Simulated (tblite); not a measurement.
Zn₉O₉: geometry relaxation

System: Zn₉O₉ ((3,3) ZnO nanotube piece).
Method: GFN2-xTB geometry optimisation, gas phase (tblite 0.8.0).

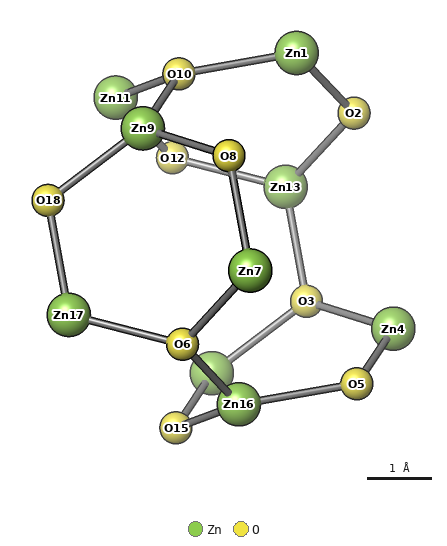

The input geometry (ball-and-stick view, seen at an oblique angle; atoms are numbered from 1 in the order of the input). Sticks mark near contacts. Bond lengths as drawn: O–Zn 1.86 to 1.91 Å.

**The input**
```
{"job": {"kind": "relax", "xc": "GFN2-xTB", "basis": "xTB"}, "charge": 0, "multiplicity": 1}
Zn     1.367700     2.358600    -1.649500
O     -0.476500     2.686800    -1.654800
O     -2.556000     0.929900     0.001000
Zn    -2.726300     0.004400    -1.654100
O     -2.088900    -1.753200    -1.644500
O      0.470000    -2.684700    -0.002600
Zn     1.362900    -2.358700    -1.651200
O      2.564600    -0.929500    -1.646400
Zn     2.728300    -0.002100    -0.000400
O      2.085100     1.751200     0.001600
Zn     1.360700     2.359200     1.645800
O     -0.475800     2.682200     1.647900
Zn    -1.366200     2.361100     0.005000
Zn    -2.723400    -0.000600     1.645200
O     -2.090100    -1.746900     1.648100
Zn    -1.364700    -2.359800     0.006300
Zn     1.363200    -2.358500     1.648800
O      2.560100    -0.935600     1.646900
```

The first line tells a small driver script what to run in tblite; the rest is the geometry in Å.

Launched with:
```bash
OMP_NUM_THREADS=1 python <driver script> task.json out
```

**Log**
```
step      E/eV     max force
  0   -1131.73932    1.756
  1   -1132.08916    1.583
  2   -1132.79091    2.201
  3   -1133.19268    0.767
  4   -1133.33986    0.698
  5   -1133.71511    0.643
  6   -1133.79679    0.444
  7   -1133.87761    0.377
  8   -1133.93207    0.476
  9   -1134.05499    0.664
 10   -1134.23604    1.481
 11   -1134.72782    3.776
 12   -1135.21833    6.473
 13   -1135.70168    8.071
 14   -1137.11976    5.011
 15   -1138.27681    2.919
 16   -1139.24570    1.761
 17   -1140.15594    1.027
 18   -1140.40458    0.682
 19   -1140.41497    0.438
 20   -1140.45668    0.443
 21   -1140.49663    0.365
 22   -1140.53765    0.264
 23   -1140.54926    0.248
 24   -1140.55746    0.166
 25   -1140.56332    0.116
 26   -1140.56793    0.150
 27   -1140.57146    0.148
 28   -1140.57462    0.112
 29   -1140.57702    0.068
 30   -1140.57821    0.057
 31   -1140.57864    0.047
 32   -1140.57893    0.036
 33   -1140.57922    0.028
 34   -1140.57946    0.031
 35   -1140.57965    0.037
 36   -1140.57983    0.037
 37   -1140.58002    0.031
 38   -1140.58019    0.023
 39   -1140.58031    0.021
 40   -1140.58042    0.024
 41   -1140.58050    0.019
```

**Trajectory as extended XYZ (Å, eV, eV/Å), 6 of the 24 frames kept, from step=0 to step=41**
```
18
Properties=species:S:1:pos:R:3:forces:R:3 step=0 energy=-1131.73932
Zn    1.3677    2.3586   -1.6495   -1.4990  -0.2620   0.8770
O    -0.4765    2.6868   -1.6548    0.8320  -0.4380   0.1460
O    -2.5560    0.9299    0.0010   -0.2130   0.1570  -0.0210
Zn   -2.7263    0.0044   -1.6541    0.9720  -1.1380   0.9090
O    -2.0889   -1.7532   -1.6445   -0.0460   0.9250   0.0900
O     0.4700   -2.6847   -0.0026   -0.0160  -0.2390   0.0100
Zn    1.3629   -2.3587   -1.6512    0.4800   1.3880   0.9110
O     2.5646   -0.9295   -1.6464   -0.7710  -0.4960   0.0830
Zn    2.7283   -0.0021   -0.0004   -0.6760  -0.6920   0.0100
O     2.0851    1.7512    0.0016    0.2500   0.0720  -0.0040
Zn    1.3607    2.3592    1.6458   -1.4480  -0.2680  -0.8750
O    -0.4758    2.6822    1.6479    0.8090  -0.4130  -0.0880
Zn   -1.3662    2.3611    0.0050    0.9760  -0.2060  -0.0580
Zn   -2.7234   -0.0006    1.6452    0.9440  -1.0890  -0.8730
O    -2.0901   -1.7469    1.6481   -0.0320   0.8680  -0.0820
Zn   -1.3647   -2.3598    0.0063   -0.2820   0.9370  -0.0310
Zn    1.3632   -2.3585    1.6488    0.4660   1.3620  -0.9100
O     2.5601   -0.9356    1.6469   -0.7460  -0.4690  -0.0950
18
Properties=species:S:1:pos:R:3:forces:R:3 step=5 energy=-1133.71511
Zn    1.1831    2.2589   -1.4361    0.5110  -0.3860   0.0530
O    -0.4369    2.6065   -1.6219   -0.5810  -0.1320  -0.0600
O    -2.5664    0.9905   -0.0030    0.1680   0.3730   0.0080
Zn   -2.5484   -0.1025   -1.4369    0.0860   0.5980   0.0370
O    -2.0404   -1.6810   -1.6210    0.4100  -0.4260  -0.0370
O     0.4258   -2.7187   -0.0009   -0.4140  -0.0460  -0.0080
Zn    1.3642   -2.1538   -1.4338   -0.5530  -0.2150   0.0320
O     2.4774   -0.9245   -1.6235    0.1530   0.5640  -0.0200
Zn    2.5679   -0.1121    0.0011    0.0380   0.3850  -0.0100
O     2.1412    1.7267   -0.0004    0.2210  -0.3080  -0.0050
Zn    1.1836    2.2591    1.4345    0.4460  -0.3710  -0.0420
O    -0.4400    2.6057    1.6236   -0.5460  -0.1550   0.0110
Zn   -1.1850    2.2816   -0.0040   -0.3820  -0.1780   0.0450
Zn   -2.5495   -0.1005    1.4348    0.1130   0.5360  -0.0380
O    -2.0398   -1.6830    1.6259    0.3950  -0.3600   0.0090
Zn   -1.3820   -2.1655    0.0003    0.3250  -0.2310   0.0170
Zn    1.3625   -2.1578    1.4321   -0.5170  -0.1770  -0.0180
O     2.4775   -0.9259    1.6223    0.1250   0.5270   0.0240
18
Properties=species:S:1:pos:R:3:forces:R:3 step=10 energy=-1134.23604
Zn    1.1774    2.0651   -1.3877   -0.4280  -0.3220  -0.2780
O    -0.5312    2.4554   -1.6168    0.5490  -0.6010   0.0220
O    -2.5589    1.1558    0.0006   -1.1260  -0.9630  -0.0070
Zn   -2.3774   -0.0155   -1.3890    0.4810  -0.1590  -0.2500
O    -1.8601   -1.6886   -1.6134    0.2310   0.7750  -0.0270
O     0.2767   -2.7934   -0.0010    1.3880  -0.4710   0.0150
Zn    1.2029   -2.0494   -1.3879   -0.1180   0.4810  -0.2440
O     2.3914   -0.7648   -1.6113   -0.7790  -0.1900  -0.0640
Zn    2.5543   -0.0335   -0.0010    0.5220  -0.8650   0.0260
O     2.2769    1.6404    0.0007   -0.2300   1.3630   0.0210
Zn    1.1712    2.0677    1.3866   -0.3400  -0.3380   0.2530
O    -0.5320    2.4511    1.6100    0.5320  -0.5690   0.0830
Zn   -1.2519    2.2272    0.0035    0.5780   0.9430  -0.0980
Zn   -2.3747   -0.0183    1.3864    0.4490  -0.0800   0.2470
O    -1.8605   -1.6819    1.6108    0.2410   0.7040   0.0700
Zn   -1.3058   -2.1940    0.0025   -1.0590   0.0030  -0.0380
Zn    1.2065   -2.0492    1.3887   -0.1580   0.4290   0.2210
O     2.3899   -0.7704    1.6114   -0.7340  -0.1400   0.0450
18
Properties=species:S:1:pos:R:3:forces:R:3 step=23 energy=-1140.54926
Zn    1.1573    1.3676   -1.3612   -0.2360   0.0030  -0.0760
O    -0.5729    1.7867   -1.5559    0.0840   0.0960   0.0170
O    -2.7503    1.1422   -0.0028    0.0140  -0.0780   0.0790
Zn   -1.7651    0.3146   -1.3627    0.1310  -0.0760  -0.0450
O    -1.2610   -1.3898   -1.5540   -0.1370   0.0220  -0.0360
O     0.3836   -2.9526   -0.0032    0.0690   0.0400   0.0550
Zn    0.6075   -1.6847   -1.3660    0.0180   0.1350  -0.0310
O     1.8280   -0.3936   -1.5478    0.0580  -0.1700  -0.0720
Zn    2.7999   -0.0444   -0.0035    0.0620  -0.0360   0.0390
O     2.3620    1.8083   -0.0045   -0.0400   0.0640   0.0940
Zn    1.1475    1.3685    1.3707    0.0290  -0.0820  -0.0390
O    -0.5650    1.7870    1.5447   -0.0200   0.0870   0.0990
Zn   -1.3619    2.4509    0.0060   -0.0070   0.0240  -0.0920
Zn   -1.7574    0.3071    1.3706    0.0230   0.1160  -0.0590
O    -1.2622   -1.3766    1.5459   -0.0440  -0.1410   0.0660
Zn   -1.4416   -2.4005   -0.0003   -0.0270  -0.0290  -0.0110
Zn    0.6160   -1.6808    1.3679   -0.0930   0.0170  -0.0370
O     1.8303   -0.4062    1.5492    0.1170   0.0080   0.0490
18
Properties=species:S:1:pos:R:3:forces:R:3 step=34 energy=-1140.57946
Zn    1.1294    1.3411   -1.3677    0.0090  -0.0060  -0.0160
O    -0.5698    1.8184   -1.5696   -0.0250  -0.0050   0.0080
O    -2.7208    1.1126    0.0005    0.0120   0.0020   0.0090
Zn   -1.7278    0.3101   -1.3681    0.0100   0.0000  -0.0210
O    -1.2908   -1.4024   -1.5690    0.0080   0.0050  -0.0030
O     0.3960   -2.9129   -0.0021   -0.0040   0.0110   0.0060
Zn    0.5939   -1.6507   -1.3714   -0.0100  -0.0040  -0.0130
O     1.8559   -0.4149   -1.5670    0.0000   0.0090  -0.0080
Zn    2.8128   -0.0488   -0.0010   -0.0200  -0.0010   0.0000
O     2.3235    1.7998   -0.0004   -0.0080  -0.0080   0.0090
Zn    1.1319    1.3402    1.3709    0.0210  -0.0080   0.0040
O    -0.5682    1.8181    1.5659   -0.0110  -0.0090   0.0180
Zn   -1.3647    2.4613    0.0011    0.0130  -0.0190  -0.0210
Zn   -1.7261    0.3105    1.3709   -0.0060   0.0120   0.0050
O    -1.2879   -1.4000    1.5657    0.0130  -0.0080   0.0110
Zn   -1.4493   -2.4112   -0.0003    0.0100   0.0170  -0.0060
Zn    0.5965   -1.6506    1.3676   -0.0080  -0.0070   0.0080
O     1.8602   -0.4170    1.5671   -0.0040   0.0180   0.0090
18
Properties=species:S:1:pos:R:3:forces:R:3 step=41 energy=-1140.58050
Zn    1.1297    1.3411   -1.3757   -0.0070  -0.0030  -0.0040
O    -0.5727    1.8173   -1.5750    0.0160  -0.0030  -0.0090
O    -2.7120    1.1073    0.0011   -0.0110  -0.0030  -0.0010
Zn   -1.7273    0.3094   -1.3762    0.0000   0.0030  -0.0010
O    -1.2895   -1.4018   -1.5757    0.0010  -0.0020  -0.0030
O     0.3971   -2.9020   -0.0018    0.0060  -0.0080   0.0000
Zn    0.5939   -1.6508   -1.3787    0.0000   0.0070  -0.0050
O     1.8564   -0.4139   -1.5750   -0.0030  -0.0020   0.0000
Zn    2.8021   -0.0530   -0.0008   -0.0050  -0.0010   0.0010
O     2.3141    1.7954   -0.0002    0.0040   0.0090  -0.0010
Zn    1.1319    1.3408    1.3773    0.0020  -0.0060   0.0030
O    -0.5690    1.8167    1.5751   -0.0070  -0.0010  -0.0050
Zn   -1.3552    2.4538   -0.0007    0.0020  -0.0020   0.0140
Zn   -1.7265    0.3095    1.3768    0.0070   0.0070   0.0040
O    -1.2869   -1.4016    1.5741    0.0020  -0.0010   0.0000
Zn   -1.4476   -2.4002   -0.0007    0.0010   0.0040   0.0030
Zn    0.5968   -1.6494    1.3741   -0.0100   0.0010   0.0040
O     1.8594   -0.4146    1.5751    0.0020   0.0030   0.0000
```

**Results in brief**

```tsv
quantity	value
outcome	converged
total energy	−1140.5805 eV
HOMO	−14.20 eV
LUMO	−12.48 eV
point group	C3h
dipole moment	0.01 D
hardware	1 CPU thread, shared host
wall time	0.64 s
peak memory	0.16 GiB
```

**Notes**

The bonding changed during the run.

Hardware: one thread of Arm Neoverse V1. The machine was shared with other jobs.
